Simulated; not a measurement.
## Geometry relaxation, with input and output: C3H8P (part 1 of 2)

- system: C3H8P, multiplicity 2
- method: B3LYP/def2-SVP, UKS

Figures and captions count atoms from 1; the log counts them from 0 in places.

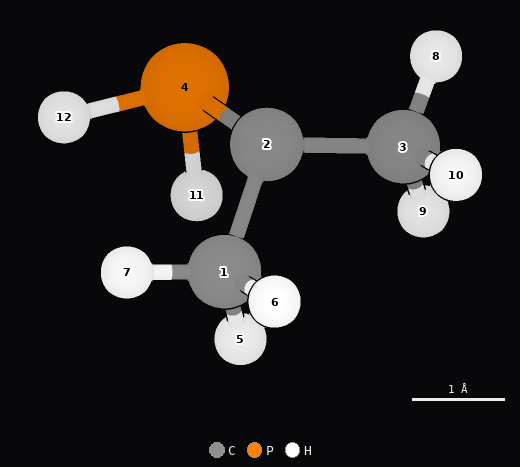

Figure 1. The starting structure (ball-and-stick view, seen at a tilt; atoms are numbered from 1 in the order of the input). Bond lengths as drawn: C–C 1.52 to 1.53 Å, C–H 1.09 to 1.10 Å, C–P 1.87 Å and H–P 1.42 Å.

### Input
```yaml
basis:
  gaussian:
    orbitals: def2-SVP
crystal:
  periodic: [false, false, false]
  atoms:
    - {symbol: C, position_ang: [-0.741780, 0.582300, -1.051100]}
    - {symbol: C, position_ang: [0.035910, -0.030370, 0.105610]}
    - {symbol: C, position_ang: [1.479480, 0.466250, 0.087120]}
    - {symbol: P, position_ang: [-0.680560, 0.421300, 1.774860]}
    - {symbol: H, position_ang: [-0.742250, 1.673450, -0.997130]}
    - {symbol: H, position_ang: [-0.290390, 0.293200, -2.007510]}
    - {symbol: H, position_ang: [-1.780850, 0.244920, -1.055490]}
    - {symbol: H, position_ang: [2.060940, 0.041070, 0.909040]}
    - {symbol: H, position_ang: [1.529020, 1.555730, 0.165270]}
    - {symbol: H, position_ang: [1.962690, 0.177600, -0.852030]}
    - {symbol: H, position_ang: [-0.829160, 1.815640, 1.538880]}
    - {symbol: H, position_ang: [-2.041750, 0.144830, 1.470480]}
relax: {}
hamiltonian:
  xc: {name: B3LYP}
magnetization:
  spin_polarized: true
  initial_magnetization: 1
```

Run on 8 threads of Arm Neoverse V2, 24 GiB of memory available, shared host.

Launched with:
```bash
dft run run.yaml --threads 8 --pin off --max-ram 17400MiB --events-out events.jsonl --progress --plain --runs-dir runs
```

### What the program printed
```
The last accepted step is kept in runs//last_step.txt (removed where the run ends without a failure and the disk answers)
Functional definition: B3LYP
  name "B3LYP"
  parameter a0 = 0.2
  parameter ax = 0.72
  parameter ac = 0.81
  exchange = (1 - a0 - ax)*slater_x + ax*b88_x + a0*exact_x
  correlation = (1 - ac)*vwn_rpa_c + ac*lyp_c
1118 factors; integrals over basis functions are off by at most 3.4e-4 eV
mean field evaluation 1: about -12515.7695 eV, gradient 3.8e1 eV
mean field evaluation 2: about -12509.7468 eV, gradient 5.0e1 eV
mean field evaluation 4: about -12523.5800 eV, gradient 3.1e0 eV
mean field evaluation 8: about -12523.6433 eV, gradient 1.4e-1 eV
mean field evaluation 16: about -12523.6437 eV, gradient 3.1e-4 eV
mean field -12523.64366033 eV, -460.2354156866 hartree, gradient 6.6e-5 eV, S^2 0.753753; 0 other end points of the search recorded, 0 dependent functions left out
the calculation of the forces begins
reference -12523.64388536 eV, -460.2354239564 hartree; 21, 20 occupied and 79, 80 virtual orbitals, 1118 factors
relax step   1: F+E_penalty+E_count = -12523.64366033 eV  Δ(F+E_penalty+E_count) = +0.000e0 eV  max|allowed force component| = 3.085e0 eV/Å  Δτ_max = 0.0000 Å  (30 SCF iters, accepted)
these checks for a lower state are left out or cut short: starts, cluster_reference, orbital_swaps, neighbouring_geometries, increment
1118 factors; integrals over basis functions are off by at most 3.7e-4 eV
mean field -12523.95661967 eV, -460.2469167301 hartree, gradient 1.8e-5 eV, S^2 0.754585; 0 other end points of the search recorded, 0 dependent functions left out
[... from here on the field's lines of each further geometry are left out, up to the last ...]
relax step   2: F+E_penalty+E_count = -12523.95661967 eV  Δ(F+E_penalty+E_count) = -3.130e-1 eV  max|allowed force component| = 8.769e-1 eV/Å  Δτ_max = 0.1946 Å  (31 SCF iters, accepted)
relax step   3: F+E_penalty+E_count = -12524.05658820 eV  Δ(F+E_penalty+E_count) = -9.997e-2 eV  max|allowed force component| = 6.641e-1 eV/Å  Δτ_max = 0.1542 Å  (30 SCF iters, accepted)
relax step   4: F+E_penalty+E_count = -12524.03022689 eV  Δ(F+E_penalty+E_count) = +2.636e-2 eV  max|allowed force component| = 1.726e0 eV/Å  Δτ_max = 0.1760 Å  (31 SCF iters, rejected (line search))
relax step   5: F+E_penalty+E_count = -12524.11868354 eV  Δ(F+E_penalty+E_count) = -6.210e-2 eV  max|allowed force component| = 1.848e-1 eV/Å  Δτ_max = 0.0843 Å  (30 SCF iters, accepted)
relax step   6: F+E_penalty+E_count = -12524.14421529 eV  Δ(F+E_penalty+E_count) = -2.553e-2 eV  max|allowed force component| = 1.216e-1 eV/Å  Δτ_max = 0.0992 Å  (29 SCF iters, accepted)
relax step   7: F+E_penalty+E_count = -12524.15942444 eV  Δ(F+E_penalty+E_count) = -1.521e-2 eV  max|allowed force component| = 3.732e-2 eV/Å  Δτ_max = 0.1436 Å  (30 SCF iters, accepted)
relax step   8: F+E_penalty+E_count = -12524.16131239 eV  Δ(F+E_penalty+E_count) = -1.888e-3 eV  max|allowed force component| = 2.071e-1 eV/Å  Δτ_max = 0.2000 Å  (30 SCF iters, accepted)
relax step   9: F+E_penalty+E_count = -12524.16673009 eV  Δ(F+E_penalty+E_count) = -5.418e-3 eV  max|allowed force component| = 1.128e-1 eV/Å  Δτ_max = 0.0270 Å  (29 SCF iters, accepted)
relax step  10: F+E_penalty+E_count = -12524.16997957 eV  Δ(F+E_penalty+E_count) = -3.249e-3 eV  max|allowed force component| = 3.359e-2 eV/Å  Δτ_max = 0.1010 Å  (30 SCF iters, accepted)
relax step  11: F+E_penalty+E_count = -12524.17144318 eV  Δ(F+E_penalty+E_count) = -1.464e-3 eV  max|allowed force component| = 1.230e-2 eV/Å  Δτ_max = 0.0811 Å  (28 SCF iters, accepted)
relax step  12: F+E_penalty+E_count = -12524.16904622 eV  Δ(F+E_penalty+E_count) = +2.397e-3 eV  max|allowed force component| = 2.847e-1 eV/Å  Δτ_max = 0.1884 Å  (30 SCF iters, rejected (line search))
relax step  13: F+E_penalty+E_count = -12524.17187580 eV  Δ(F+E_penalty+E_count) = -4.326e-4 eV  max|allowed force component| = 5.851e-2 eV/Å  Δτ_max = 0.0609 Å  (28 SCF iters, accepted)
relax step  14: F+E_penalty+E_count = -12524.17248912 eV  Δ(F+E_penalty+E_count) = -6.133e-4 eV  max|allowed force component| = 7.810e-2 eV/Å  Δτ_max = 0.0978 Å  (27 SCF iters, accepted)
relax step  15: F+E_penalty+E_count = -12524.17281882 eV  Δ(F+E_penalty+E_count) = -3.297e-4 eV  max|allowed force component| = 3.112e-2 eV/Å  Δτ_max = 0.0105 Å  (26 SCF iters, accepted)
relax step  16: F+E_penalty+E_count = -12524.17302878 eV  Δ(F+E_penalty+E_count) = -2.100e-4 eV  max|allowed force component| = 1.596e-2 eV/Å  Δτ_max = 0.0315 Å  (29 SCF iters, accepted)
relax step  17: F+E_penalty+E_count = -12524.17329180 eV  Δ(F+E_penalty+E_count) = -2.630e-4 eV  max|allowed force component| = 1.526e-2 eV/Å  Δτ_max = 0.0560 Å  (27 SCF iters, accepted)
relax step  18: F+E_penalty+E_count = -12524.17040567 eV  Δ(F+E_penalty+E_count) = +2.886e-3 eV  max|allowed force component| = 2.690e-1 eV/Å  Δτ_max = 0.1826 Å  (31 SCF iters, rejected (line search))
relax step  19: F+E_penalty+E_count = -12524.17077815 eV  Δ(F+E_penalty+E_count) = +2.514e-3 eV  max|allowed force component| = 1.275e-1 eV/Å  Δτ_max = 0.0255 Å  (29 SCF iters, rejected (line search))
relax step  20: F+E_penalty+E_count = -12524.17342036 eV  Δ(F+E_penalty+E_count) = -1.286e-4 eV  max|allowed force component| = 7.332e-3 eV/Å  Δτ_max = 0.0127 Å  (25 SCF iters, accepted)
relax step  21: F+E_penalty+E_count = -12524.17378704 eV  Δ(F+E_penalty+E_count) = -3.667e-4 eV  max|allowed force component| = 3.263e-2 eV/Å  Δτ_max = 0.0743 Å  (29 SCF iters, accepted)
relax step  22: F+E_penalty+E_count = -12524.17347656 eV  Δ(F+E_penalty+E_count) = +3.105e-4 eV  max|allowed force component| = 1.222e-1 eV/Å  Δτ_max = 0.0935 Å  (29 SCF iters, rejected (line search))
relax step  23: F+E_penalty+E_count = -12524.17408568 eV  Δ(F+E_penalty+E_count) = -2.986e-4 eV  max|allowed force component| = 4.471e-2 eV/Å  Δτ_max = 0.0452 Å  (27 SCF iters, accepted)
relax step  24: F+E_penalty+E_count = -12524.17463585 eV  Δ(F+E_penalty+E_count) = -5.502e-4 eV  max|allowed force component| = 6.950e-2 eV/Å  Δτ_max = 0.0732 Å  (28 SCF iters, accepted)
relax step  25: F+E_penalty+E_count = -12524.17459432 eV  Δ(F+E_penalty+E_count) = +4.153e-5 eV  max|allowed force component| = 1.672e-1 eV/Å  Δτ_max = 0.0981 Å  (30 SCF iters, rejected (line search))
relax step  26: F+E_penalty+E_count = -12524.17547974 eV  Δ(F+E_penalty+E_count) = -8.439e-4 eV  max|allowed force component| = 8.329e-2 eV/Å  Δτ_max = 0.0476 Å  (28 SCF iters, accepted)
relax step  27: F+E_penalty+E_count = -12524.17673393 eV  Δ(F+E_penalty+E_count) = -1.254e-3 eV  max|allowed force component| = 5.681e-2 eV/Å  Δτ_max = 0.0554 Å  (27 SCF iters, accepted)
relax step  28: F+E_penalty+E_count = -12524.17891660 eV  Δ(F+E_penalty+E_count) = -2.183e-3 eV  max|allowed force component| = 8.992e-2 eV/Å  Δτ_max = 0.0823 Å  (27 SCF iters, accepted)
relax step  29: F+E_penalty+E_count = -12524.18048457 eV  Δ(F+E_penalty+E_count) = -1.568e-3 eV  max|allowed force component| = 1.625e-1 eV/Å  Δτ_max = 0.1228 Å  (31 SCF iters, accepted)
relax step  30: F+E_penalty+E_count = -12524.18275916 eV  Δ(F+E_penalty+E_count) = -2.275e-3 eV  max|allowed force component| = 1.365e-1 eV/Å  Δτ_max = 0.0189 Å  (28 SCF iters, accepted)
relax step  31: F+E_penalty+E_count = -12524.18706606 eV  Δ(F+E_penalty+E_count) = -4.307e-3 eV  max|allowed force component| = 5.783e-2 eV/Å  Δτ_max = 0.0975 Å  (31 SCF iters, accepted)
relax step  32: F+E_penalty+E_count = -12524.18743706 eV  Δ(F+E_penalty+E_count) = -3.710e-4 eV  max|allowed force component| = 1.723e-1 eV/Å  Δτ_max = 0.1352 Å  (30 SCF iters, accepted)
relax step  33: F+E_penalty+E_count = -12524.18972710 eV  Δ(F+E_penalty+E_count) = -2.290e-3 eV  max|allowed force component| = 2.410e-2 eV/Å  Δτ_max = 0.0477 Å  (27 SCF iters, accepted)
relax step  34: F+E_penalty+E_count = -12524.19005737 eV  Δ(F+E_penalty+E_count) = -3.303e-4 eV  max|allowed force component| = 1.264e-2 eV/Å  Δτ_max = 0.0228 Å  (28 SCF iters, accepted)
the calculation of the forces begins
reference -12524.19041526 eV, -460.2555085597 hartree; 21, 20 occupied and 79, 80 virtual orbitals, 1118 factors
relax step  35: F+E_penalty+E_count = -12524.19018560 eV  Δ(F+E_penalty+E_count) = -1.282e-4 eV  max|allowed force component| = 7.742e-3 eV/Å  Δτ_max = 0.0260 Å  (28 SCF iters, accepted)
1118 factors; integrals over basis functions are off by at most 4.5e-4 eV
mean field evaluation 224: about -12524.1902 eV, gradient 5.2e-5 eV
```

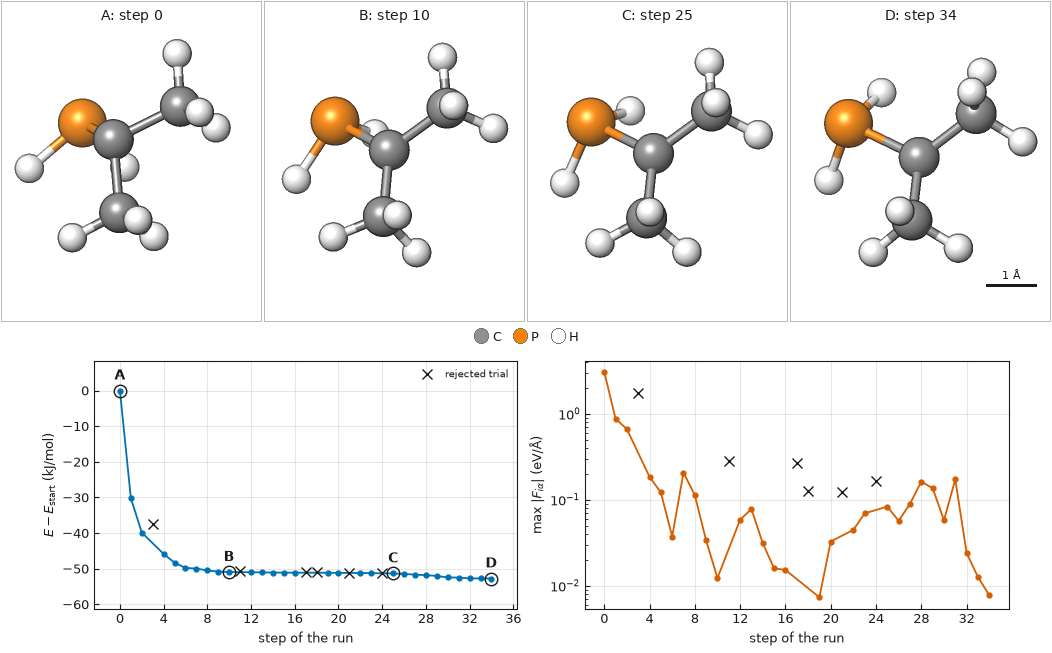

Figure 2. Frames of the relaxation (ball-and-stick view, seen at a tilt) above the curves, on which the letters mark them (the first geometry is step 0 here and step 1 in the log).

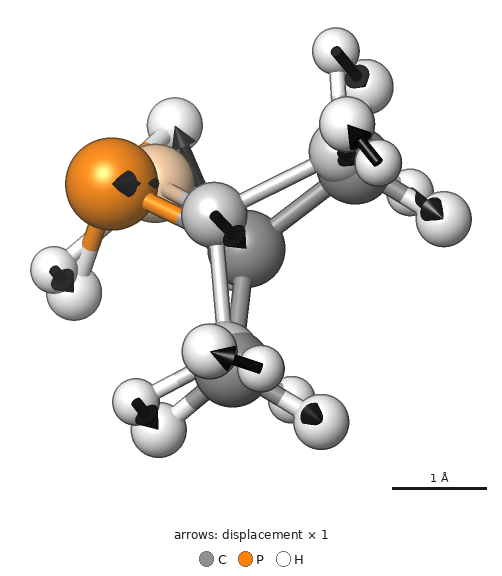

Figure 3. Start (faint) and end (solid) with the displacements as black arrows, at true length (ball-and-stick view, seen at a tilt). The two geometries are laid on each other by the best rigid fit. After 34 geometry steps the energy has fallen by 52.7 kJ/mol. Largest force component: 3.1 eV/Å at the start, 0.0077 eV/Å at the end. The line search rejected the trial steps at points 3, 11, 17, 18, 21, 24 (counted from 0) and went back. The largest move after the best rigid fit is that of H11, 1.65 Å. By element the largest moves are H 1.65 Å, P 0.66 Å, C 0.64 Å. Among the contacts that change: C2–P4 1.872 → 1.814 Å, C2–C3 1.527 → 1.500 Å, C1–C2 1.523 → 1.499 Å, C1–H6 1.096 → 1.111 Å. Among the angles that change: C3–C2–P4 107.1° → 119.5°, C1–C2–C3 110.1° → 117.9°, C1–C2–P4 112.6° → 119.4°. (Atoms are counted from 1 in the order of the input.)

Run time: the run behind this (12 atoms in its input) took 36 s (wall time) on 8 threads of Arm Neoverse V2. The machine was shared with other jobs. The program was a development build.
